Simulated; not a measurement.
# SrHfO3 (model cell, started as cubic perovskite with Hf in the octahedra): phonons and vibrational spectra

Aim: the vibrations of SrHfO3 (model cell, started as cubic perovskite with Hf in the octahedra), their spectra, and whether the structure is stable.

Main program and level: unnamed code; DFT LDA, scalar-relativistic, plane waves, PAW; PAW set soft_1.

The structure was built from a prototype and need not be the compound's stable phase.

## (1) The starting structure

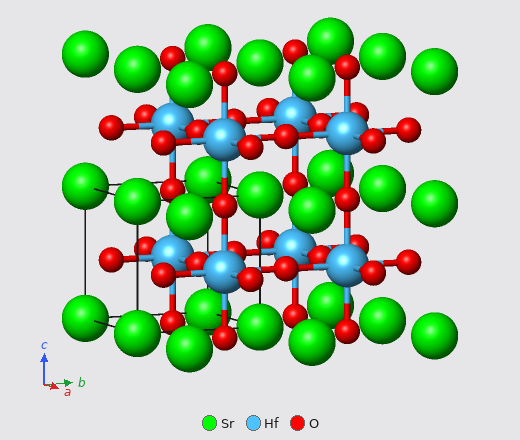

The cell as given, slightly off an axis (strontium green, hafnium blue, oxygen red). 2×2×2 cells are drawn. Some periodic images of atoms are drawn too.

## (2) Bringing the structure to rest

Harmonic phonons are second derivatives at a point where the forces vanish, and they are wanted at zero stress, so atoms and cell are relaxed first.

Input file input.yaml:

```yaml
crystal:
  lattice:
    - [4.1, 0.0, 0.0]
    - [0.0, 4.1, 0.0]
    - [0.0, 0.0, 4.1]
  atoms:
    - { symbol: Sr, position: [0.0, 0.0, 0.0] }
    - { symbol: Hf, position: [0.5, 0.5, 0.5] }
    - { symbol: O, position: [0.5, 0.5, 0.0] }
    - { symbol: O, position: [0.5, 0.0, 0.5] }
    - { symbol: O, position: [0.0, 0.5, 0.5] }
kpoints:
  mp_grid: { grid: [6, 6, 6] }
hamiltonian:
  xc: lda
  pseudopotentials: { kind: paw, paw: { folder: soft_1 }, xc_functional: pbe }
scf:
  occupations: { method: gaussian, width: 0.02 }
output:
  forces: true
  stress: true
  eigenvalues: true
  write_density: true
  write_potential: true
  elf: true
  volumetric_format: npy
relax:
  adjacent_minimum: "off"
  f_tol: 0.005
  max_steps: 80
  cell: { stress_tol: 0.05 }
```

Run with:

```bash
$ dft run input.yaml --threads 8 --pin off --max-ram 16384MiB --backend cpu --events-out ev --progress --plain --runs-dir out
```

Numbers of over 12 decimals in the logs are rounded to 6 here.

Output:

```text
Engine: dft, aarch64-unknown-linux-gnu
Pseudopotentials: kind: paw
Pseudopotential: Sr, paw, valence charge 10, recommended cutoff 420 eV (normal), soft_1/Sr.paw
Pseudopotential: Hf, paw, valence charge 26, recommended cutoff 420 eV (normal), soft_1/Hf.paw
Pseudopotential: O, paw, valence charge 6, recommended cutoff 420 eV (normal), soft_1/O.paw
Functional definition: SPW92
  exchange = slater_x
  correlation = pw_c
Crystal: 5 atoms, lattice volume = 68.921 Å³
Basis set: ecut = 420 eV, 1357 PW (Γ)
Bands: 33, of which v1, the nominal top of the filled ones, is band 27 counted from 1 (26 counted from 0)
Symmetry: 48 space group operations
Space group: Pm-3m (ITA 221), of the structure as read, at distance tolerance 4.1e-5 Å
k-points: 20 of 216
Non-local potential: Sr, projectors of the file, l = 0: 3, l = 1: 2, l = 2: 2
Non-local potential: Hf, projectors of the file, l = 0: 3, l = 1: 2, l = 2: 2, l = 3: 3
Non-local potential: O, projectors of the file, l = 0: 2, l = 1: 2, l = 2: 1
PAW form: soft (Blöchl's): semilocal exchange-correlation on the pseudo side does not see the compensation charge
PAW frozen core: Sr, regenerated for the run's functional, and the local potential with it (the file was generated under x = pbe(κ = 0.804, μ = 0.219515), c = pbe(β = 0.066725))
PAW frozen core: Hf, regenerated for the run's functional, and the local potential with it (the file was generated under x = pbe(κ = 0.804, μ = 0.219515), c = pbe(β = 0.066725))
PAW frozen core: O, regenerated for the run's functional, and the local potential with it (the file was generated under x = pbe(κ = 0.804, μ = 0.219515), c = pbe(β = 0.066725))
PAW one-centre angular grid: Sr, 110 points (default); XC on 64 Gauss nodes
PAW one-centre angular grid: Hf, 590 points (default); XC on 64 Gauss nodes
PAW one-centre angular grid: O, 110 points (default); XC on 64 Gauss nodes
Initial density: superposition of atomic densities (chi_scale 0.1, normalization cell, long waves kept (reshape's long-wave potential 0.00 eV rms))
Initial wavefunctions: pseudopotential atomic-orbital guess
Functional: x = slater, c = lda
SCF iter   1: F=—  HF=-20598.537019 eV  |F-HF|=—  |Δ(HF+E_count)|=         —  Δρ=9.17e-2  dr2=4.84e0  ethr=3.10e-3  ⟨swp⟩=8.1  Hψ=3088  notcnv=0
preconditioner: auto → Resta (q_TF=auto, 2.620 Å⁻¹)  ε∞=4.7  [insulator: Δε(μ)=2.158 eV  Ē_g=15.423 eV  σ=0.020 eV  W_gap=1.00  n_scr=18 (ndim 8)  ℏωp=29.7 eV  f_vac=0.000  D(μ)=0.00/eV (n_scr^D=0)  ε∞_Penn≈4.7]
SCF iter   2: F=—  HF=-20597.389069 eV  |F-HF|=—  |Δ(HF+E_count)|=    1.15e0  Δρ=3.37e-2  dr2=6.88e-1  ethr=3.10e-3  ⟨swp⟩=2.9  Hψ=1507  notcnv=0  defer=34
SCF iter   3: F=—  HF=-20597.196682 eV  |F-HF|=—  |Δ(HF+E_count)|=   1.92e-1  Δρ=1.84e-2  dr2=2.07e-1  ethr=1.27e-3  ⟨swp⟩=2.0  Hψ=1062  notcnv=0  defer=34
SCF iter   4: F=—  HF=-20597.148995 eV  |F-HF|=—  |Δ(HF+E_count)|=   4.77e-2  Δρ=5.79e-3  dr2=1.24e-2  ethr=3.83e-4  ⟨swp⟩=2.9  Hψ=1300  notcnv=0  defer=34
SCF iter   5: F=—  HF=-20597.153393 eV  |F-HF|=—  |Δ(HF+E_count)|=   4.40e-3  Δρ=2.18e-3  dr2=2.86e-3  ethr=2.29e-5  ⟨swp⟩=2.0  Hψ=1175  notcnv=0  defer=36
SCF iter   6: F=—  HF=-20597.152424 eV  |F-HF|=—  |Δ(HF+E_count)|=   9.69e-4  Δρ=3.55e-4  dr2=9.41e-5  ethr=5.30e-6  ⟨swp⟩=2.0  Hψ=1232  notcnv=0  defer=36
SCF iter   7: F=—  HF=-20597.152506 eV  |F-HF|=—  |Δ(HF+E_count)|=   8.14e-5  Δρ=1.42e-4  dr2=1.32e-5  ethr=1.74e-7  ⟨swp⟩=2.0  Hψ=1155  notcnv=0  defer=36
SCF iter   8: F=—  HF=-20597.152510 eV  |F-HF|=—  |Δ(HF+E_count)|=   4.68e-6  Δρ=4.35e-5  dr2=1.39e-6  ethr=2.45e-8  ⟨swp⟩=2.0  Hψ=1034  notcnv=0  defer=36
SCF iter   9: F=-20597.152510 eV  HF=-20597.152510 eV  |F-HF|=5.42e-8  |Δ(HF+E_count)|=   1.49e-8  Δρ=9.16e-6  dr2=7.45e-8  ethr=1.85e-10  ⟨swp⟩=15.8  Hψ=5779  notcnv=0
SCF 1 converged in 9 iterations: F = -20597.152510 eV  dr2 = 7.45e-8
  greatest PAW one-centre occupation: 0.998 electrons in one spin orbital (limit 2), on the Hf atom at site 1 (counted from 0), in its partial waves of l = 3
relax step   1: F+E_penalty+E_count = -20597.15251040 eV  Δ(F+E_penalty+E_count) = +0.000e0 eV  max|allowed force component| = 3.881e-29 eV/Å  Δτ_max = 0.0000 Å  P = -4.048 GPa  Ω = 68.921 Å³  (9 SCF iters, dr2 threshold 1.00e-7 eV, accepted)
Crystal: 5 atoms, lattice volume = 66.798 Å³
Basis set: ecut = 420 eV, 1309 PW (Γ)
Initial density: handed on by an earlier stage of this run
Initial wavefunctions: those handed on with the density
iter 1 solved again at ethr=1.42e-5 eV; its pass at ethr=3.10e-3 eV (dr2=7.66e-3 eV) is discarded
SCF iter   1: F=—  HF=-20597.178597 eV  |F-HF|=—  |Δ(HF+E_count)|=         —  Δρ=3.60e-3  dr2=8.20e-3  ethr=1.42e-5  ⟨swp⟩=1.8  Hψ=3348  notcnv=0
preconditioner: auto → Resta (q_TF=auto, 2.633 Å⁻¹)  ε∞=4.3  [insulator: Δε(μ)=3.693 eV  Ē_g=17.958 eV  σ=0.020 eV  W_gap=1.00  n_scr=18 (ndim 8)  ℏωp=32.8 eV  f_vac=0.010  D(μ)=0.00/eV (n_scr^D=0)  ε∞_Penn≈4.3]
SCF iter   2: F=—  HF=-20597.176282 eV  |F-HF|=—  |Δ(HF+E_count)|=   2.32e-3  Δρ=1.46e-3  dr2=1.87e-3  ethr=1.42e-5  ⟨swp⟩=2.5  Hψ=1135  notcnv=0
SCF iter   3: F=—  HF=-20597.175526 eV  |F-HF|=—  |Δ(HF+E_count)|=   7.56e-4  Δρ=6.96e-4  dr2=3.42e-4  ethr=3.47e-6  ⟨swp⟩=2.1  Hψ=1094  notcnv=0
SCF iter   4: F=—  HF=-20597.175382 eV  |F-HF|=—  |Δ(HF+E_count)|=   1.44e-4  Δρ=1.74e-4  dr2=1.84e-5  ethr=6.33e-7  ⟨swp⟩=2.0  Hψ=1200  notcnv=0
SCF iter   5: F=—  HF=-20597.175393 eV  |F-HF|=—  |Δ(HF+E_count)|=   1.12e-5  Δρ=8.36e-5  dr2=3.59e-6  ethr=3.40e-8  ⟨swp⟩=2.0  Hψ=1011  notcnv=0
SCF iter   6: F=—  HF=-20597.175390 eV  |F-HF|=—  |Δ(HF+E_count)|=   3.00e-6  Δρ=2.27e-5  dr2=1.84e-7  ethr=9.26e-10  ⟨swp⟩=9.9  Hψ=5913  notcnv=0
SCF iter   7: F=-20597.175390 eV  HF=-20597.175390 eV  |F-HF|=6.66e-9  |Δ(HF+E_count)|=   2.03e-7  Δρ=5.48e-6  dr2=1.95e-8  ethr=3.41e-10  ⟨swp⟩=10.0  Hψ=5236  notcnv=0
SCF 2 converged in 7 iterations: F = -20597.175390 eV  dr2 = 1.95e-8
relax step   2: F+E_penalty+E_count = -20597.17539042 eV  Δ(F+E_penalty+E_count) = -2.288e-2 eV  max|allowed force component| = 1.231e-29 eV/Å  Δτ_max = 0.0000 Å  P = +1.685 GPa  Ω = 66.798 Å³  energy of the carried Pulay correction = +6.227e-3 eV  (7 SCF iters, dr2 threshold 5.00e-7 eV, accepted)
Crystal: 5 atoms, lattice volume = 67.408 Å³
iter 1 solved again at ethr=1.65e-6 eV; its pass at ethr=3.10e-3 eV (dr2=8.93e-4 eV) is discarded
SCF iter   1: F=—  HF=-20597.176942 eV  |F-HF|=—  |Δ(HF+E_count)|=         —  Δρ=1.08e-3  dr2=7.36e-4  ethr=1.65e-6  ⟨swp⟩=2.0  Hψ=3352  notcnv=0
preconditioner: auto → Resta (q_TF=auto, 2.629 Å⁻¹)  ε∞=4.5  [insulator: Δε(μ)=3.706 eV  Ē_g=17.004 eV  σ=0.020 eV  W_gap=1.00  n_scr=18 (ndim 8)  ℏωp=32.0 eV  f_vac=0.013  D(μ)=0.00/eV (n_scr^D=0)  ε∞_Penn≈4.5]
SCF iter   2: F=—  HF=-20597.176740 eV  |F-HF|=—  |Δ(HF+E_count)|=   2.01e-4  Δρ=4.31e-4  dr2=1.70e-4  ethr=1.36e-6  ⟨swp⟩=2.8  Hψ=1165  notcnv=0
SCF iter   3: F=—  HF=-20597.176668 eV  |F-HF|=—  |Δ(HF+E_count)|=   7.19e-5  Δρ=2.07e-4  dr2=3.19e-5  ethr=3.15e-7  ⟨swp⟩=2.0  Hψ=967  notcnv=0
SCF iter   4: F=—  HF=-20597.176656 eV  |F-HF|=—  |Δ(HF+E_count)|=   1.26e-5  Δρ=5.03e-5  dr2=1.58e-6  ethr=5.90e-8  ⟨swp⟩=2.0  Hψ=1200  notcnv=0
SCF iter   5: F=—  HF=-20597.176657 eV  |F-HF|=—  |Δ(HF+E_count)|=   1.05e-6  Δρ=2.44e-5  dr2=3.17e-7  ethr=9.26e-10  ⟨swp⟩=12.8  Hψ=6480  notcnv=0
SCF iter   6: F=-20597.176656 eV  HF=-20597.176656 eV  |F-HF|=1.27e-9  |Δ(HF+E_count)|=   3.40e-7  Δρ=6.85e-6  dr2=1.78e-8  ethr=5.86e-10  ⟨swp⟩=10.8  Hψ=5874  notcnv=0
SCF 3 converged in 6 iterations: F = -20597.176656 eV  dr2 = 1.78e-8
  Residual-converged pass: ⟨swp⟩=1.0  Hψ=740  notcnv=0  max |occ|·‖R‖ = 6.8e-9 eV (tolerance 1.0e-8 eV)  dr2=1.78e-8  dr2_onsite=5.28e-8  max |Δocc| = 0.0e0
relax step   3: F+E_penalty+E_count = -20597.17665646 eV  Δ(F+E_penalty+E_count) = -1.266e-3 eV  max|allowed force component| = 1.186e-28 eV/Å  Δτ_max = 0.0000 Å  P = -0.057 GPa  Ω = 67.408 Å³  energy of the carried Pulay correction = +4.417e-3 eV  (6 SCF iters, dr2 threshold 5.00e-7 eV, accepted)
[...]
relax step   4: F+E_penalty+E_count = -20597.17671914 eV  Δ(F+E_penalty+E_count) = -6.268e-5 eV  max|allowed force component| = 3.771e-29 eV/Å  Δτ_max = 0.0000 Å  P = -0.001 GPa  Ω = 67.388 Å³  energy of the carried Pulay correction = +4.476e-3 eV  (4 SCF iters, dr2 threshold 8.00e-9 eV, accepted)
[...]
relax step   5: F+E_penalty+E_count = -20597.17267663 eV  Δ(F+E_penalty+E_count) = +4.043e-3 eV  max|allowed force component| = 1.896e-29 eV/Å  Δτ_max = 0.0000 Å  P = -0.113 GPa  Ω = 67.388 Å³  stress off target by 1.13e-1 GPa  SCF on the basis re-selected at this cell (its energy is not comparable with the rows above)  (7 SCF iters)
[...]
relax step   6: F+E_penalty+E_count = -20597.17280853 eV  Δ(F+E_penalty+E_count) = -1.319e-4 eV  max|allowed force component| = 1.570e-29 eV/Å  Δτ_max = 0.0000 Å  P = -0.000 GPa  Ω = 67.348 Å³  energy of the carried Pulay correction = +1.176e-4 eV  (4 SCF iters, dr2 threshold 3.17e-8 eV, accepted)
iter 1 solved again at ethr=3.96e-6 eV; its pass at ethr=3.10e-3 eV (dr2=2.14e-3 eV) is discarded
SCF iter   1: F=—  HF=-20597.172752 eV  |F-HF|=—  |Δ(HF+E_count)|=         —  Δρ=7.64e-6  dr2=1.63e-8  ethr=3.96e-6  ⟨swp⟩=3.2  Hψ=4736  notcnv=0
eigensolver tolerance schedule: the retry pair's looser diagonalisation over-reported the residual by 130974.16 of it (diagonalisation noise at an unbounded share of the residual, at the tolerance the schedule requests for it); recorded, not acted on — ethr = c·dr2/N_el stays at c = 1.0e-1
preconditioner: auto → Resta (q_TF=auto, 2.630 Å⁻¹)  ε∞=4.5  [insulator: Δε(μ)=3.701 eV  Ē_g=17.021 eV  σ=0.020 eV  W_gap=1.00  n_scr=18 (ndim 8)  ℏωp=32.0 eV  f_vac=0.012  D(μ)=0.00/eV (n_scr^D=0)  ε∞_Penn≈4.5]
SCF iter   2: F=—  HF=-20597.172752 eV  |F-HF|=—  |Δ(HF+E_count)|=   4.72e-7  Δρ=3.88e-6  dr2=4.05e-9  ethr=3.02e-11  ⟨swp⟩=4.7  Hψ=2320  notcnv=0
SCF iter   3: F=—  HF=-20597.172752 eV  |F-HF|=—  |Δ(HF+E_count)|=  3.89e-10  Δρ=2.41e-6  dr2=1.80e-9  ethr=7.50e-12  ⟨swp⟩=2.0  Hψ=1174  notcnv=0
SCF iter   4: F=—  HF=-20597.172752 eV  |F-HF|=—  |Δ(HF+E_count)|=  3.86e-10  Δρ=7.22e-7  dr2=2.37e-10  ethr=3.32e-12  ⟨swp⟩=2.4  Hψ=1002  notcnv=0
SCF iter   5: F=-20597.172752 eV  HF=-20597.172752 eV  |F-HF|=7.28e-12  |Δ(HF+E_count)|=  7.28e-11  Δρ=3.37e-7  dr2=2.65e-11  ethr=1.00e-12  ⟨swp⟩=6.2  Hψ=3917  notcnv=0
SCF 7 converged in 5 iterations: F = -20597.172752 eV  dr2 = 2.65e-11
relax step   7: F+E_penalty+E_count = -20597.17275198 eV  Δ(F+E_penalty+E_count) = +5.655e-5 eV  max|allowed force component| = 7.941e-30 eV/Å  Δτ_max = 0.0000 Å  P = -0.002 GPa  Ω = 67.348 Å³  stress off target by 1.79e-3 GPa  SCF on the basis re-selected at this cell (its energy is not comparable with the rows above)  (5 SCF iters)
basis re-selected at this cell: Δ(F+E_penalty+E_count) = +5.655e-5 eV, ΔP = -0.001 GPa vs the last step (what re-selecting the basis moved, of the pressure what is left beyond the Pulay correction that the steps carried, after the strain that the cell walked since its last selection, with what the two solves' SCF thresholds leave and, on support functions, any second-order correction that the steps lacked; it is no m [...]
SCF converged after 5 iterations
Free energy (F): -20597.172752 eV
Harris-Foulkes:  -20597.172752 eV  (|F-HF|=7.28e-12)
Internal energy: -20597.172752 eV  (E = F + TS)
E sigma→0 (E₀):  -20597.172752 eV
Fermi energy:    12.340983 eV
--- Per-component energies (eV) ---
  E_band       = -139.597385
  E_kinetic    = 1146.822885
  E_local      = -9450.975332  (includes V_loc(G=0)·N_el)
  E_nonlocal   = 480.023807
  E_hartree    = 4312.916503
  E_xc         = -651.496670
  E_vxc        = -685.145351  (∫ρ·V_xc dr)
  E_paw        = -10508.375899  (= ΣΔE_a)
  E_vpaw       = -256.158980  (= ΣTr[D̂ρ^β])
  E_aug_tail   = 0.002416  (compensation charges beyond the density's cutoff)
  E_ewald      = -5929.132448
  E_core_change = 3.041987  (= ΣΔE_core)
  E_smearing   = -0.000000  (= −TS)
  E_closure    = 0.000000  (closes the sum)
  Σ components = -20597.172752   (vs F -20597.172752, Δ=0.00e0)
--- Forces (eV/Å), atoms counted from 1 ---
  atom   1  Sr     0.00000000    -0.00000000     0.00000000
  atom   2  Hf    -0.00000000    -0.00000000    -0.00000000
  atom   3  O     -0.00000000     0.00000000    -0.00000000
  atom   4  O      0.00000000     0.00000000     0.00000000
  atom   5  O      0.00000000     0.00000000    -0.00000000
  max |Σ_I F_I| component: 5.92e-30 eV/Å
--- Stress (GPa, compression-positive) ---
       -0.001787       0.000000       0.000000
        0.000000      -0.001787      -0.000000
        0.000000      -0.000000      -0.001787
  P = ⅓ Tr σ = -0.0018 GPa (-0.018 kbar)
--- Band table (eV; the first three rows and the last of 20) ---
  k-point 0: bands = [... 23 lower, 9.4740, 10.3639, 10.3639, 10.3639, 14.1915, 14.1915, 14.1915, 15.2151, ... 2 higher]
  k-point 1: bands = [... 23 lower, 9.2717, 9.5054, 10.2805, 10.2805, 14.3151, 14.8827, 14.8827, 15.7512, ... 2 higher]
  k-point 2: bands = [... 23 lower, 8.6810, 8.9174, 10.1911, 10.1911, 14.6091, 16.3059, 16.3059, 16.5798, ... 2 higher]
  k-point 19: bands = [... 23 lower, 6.8691, 10.4905, 10.4905, 10.4905, 16.7801, 16.7801, 16.7801, 18.9289, ... 2 higher]
--- Relaxed structure (5 steps of the walk, 5 accepted, 2 SCFs on fresh bases) ---
  F+E_penalty+E_count = -20597.17275198 eV   max|allowed force component| = 7.941e-30 eV/Å   (the final SCF, on the basis selected at the relaxed cell)
  cell:  # Å, volume = 67.3476 Å³
    - [4.068559, 0, 0]
    - [0, 4.068559, 0]
    - [0, 0, 4.068559]
  atoms:
    - { symbol: Sr, position: [0, 0, 0] }
    - { symbol: Hf, position: [0.5, 0.5, 0.5] }
    - { symbol: O, position: [0.5, 0.5, 0] }
    - { symbol: O, position: [0.5, 0, 0.5] }
    - { symbol: O, position: [0, 0.5, 0.5] }
```

Wall time 3.9 s (8 threads of Arm Neoverse V2, shared host); peak memory 0.44 GiB; 24 s of CPU time.

Step by step:

```tsv
step	energy less that of the first step (eV)	largest force component (eV/Å)	pressure (GPa)	volume (Å³)
1	0.0000	0.0000	-4.05	68.92
2	-0.0229	0.0000	1.69	66.80
3	-0.0241	0.0000	-0.06	67.41
4	-0.0242	0.0000	0.00	67.39
5*	-0.0202	0.0000	-0.11	67.39
6	-0.0203	0.0000	0.00	67.35
7*	-0.0202	0.0000	0.00	67.35
```

Relaxation steps marked * repeat the geometry before them on a plane-wave basis chosen anew for their cell, so energy and pressure can jump there.

Forces are held to the 48 operations that the run works with; a distortion that breaks them can't arise in this run.

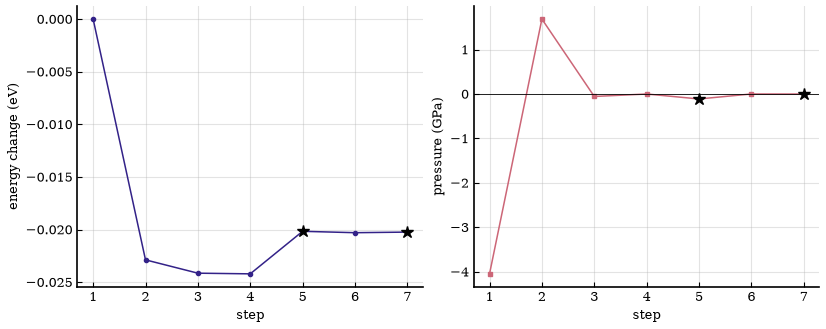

Energy and pressure along the relaxation. Stars mark steps on a basis chosen anew.

```tsv
conventional cell, symmetrised	before	after	change
a (Å)	4.100	4.069	-0.8 %
b (Å)	4.100	4.069	-0.8 %
c (Å)	4.100	4.069	-0.8 %
volume (Å³/atom)	13.78	13.47	-2.3 %
```

The relaxed structure:

```xyz
5
Lattice="4.0686 0.0000 0.0000 0.0000 4.0686 0.0000 0.0000 0.0000 4.0686" Properties=species:S:1:pos:R:3 pbc="T T T"
Sr    0.0000    0.0000    0.0000
Hf    2.0343    2.0343    2.0343
O     2.0343    2.0343    0.0000
O     2.0343    0.0000    2.0343
O     0.0000    2.0343    2.0343
```

This step gave:

```yaml
pressure: -0.001787 GPa
gap_on_the_k_mesh: 3.701 eV
volume_per_atom: 13.47 Å³
direct_gap_on_mesh: 3.828 eV
```

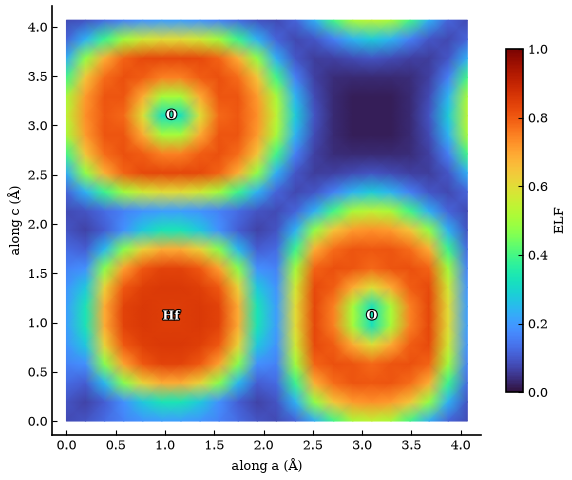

ELF in the ac plane at fractional y = 0.500, with atoms of Hf and O within 0.2 Å of it. It is the smooth field of the valence electrons, not physical close to the nuclei. The map starts off the cell's origin, so that atoms lie inside it.

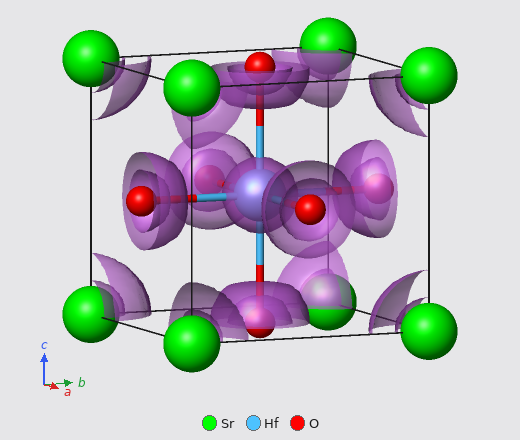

Surface of ELF = 0.78.

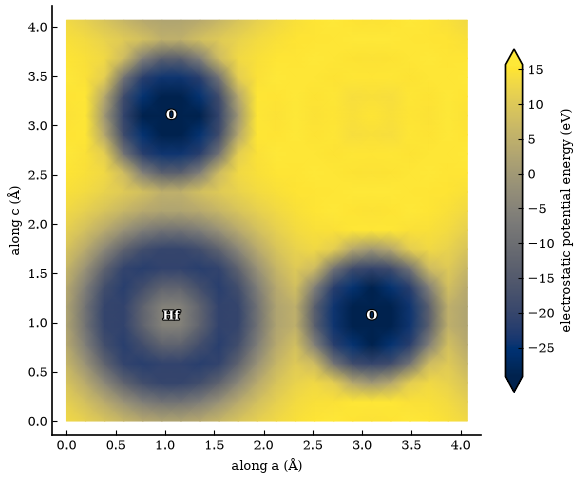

Electrostatic potential energy in the ac plane at fractional y = 0.500, with atoms of Hf and O within 0.2 Å of it. With pseudopotentials it is smooth inside the atoms' cores, unlike the true potential. The map starts off the cell's origin, so that atoms lie inside it.

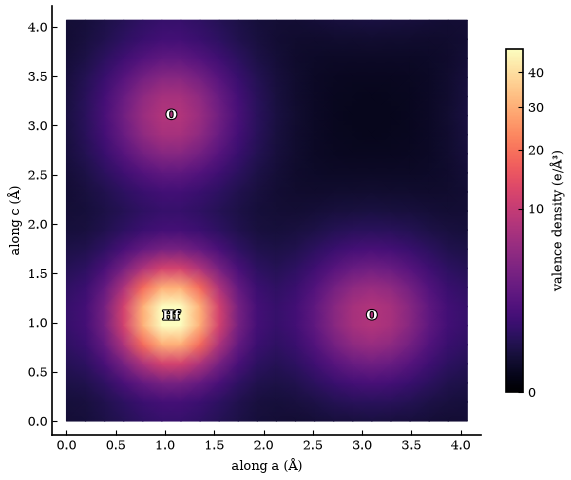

Valence density in the ac plane at fractional y = 0.500, with atoms of Hf and O within 0.2 Å of it. It is the smooth field of the valence electrons, not physical close to the nuclei. The map starts off the cell's origin, so that atoms lie inside it. The colour scale is stretched toward low values.

In this step the volume went from 13.78 to 13.47 Å³/atom.

(Continued in part 2 of 3.)

[Logs are printed without paths, hosts, clocks, repeated set-up lines and the standing remarks that a program may print on its own settings, such as how far it seeks lower states.]

[Hosts, paths, dates, database ids (printed as entryN), source tags and the programs' standing remarks are cut or masked in the printed files.]
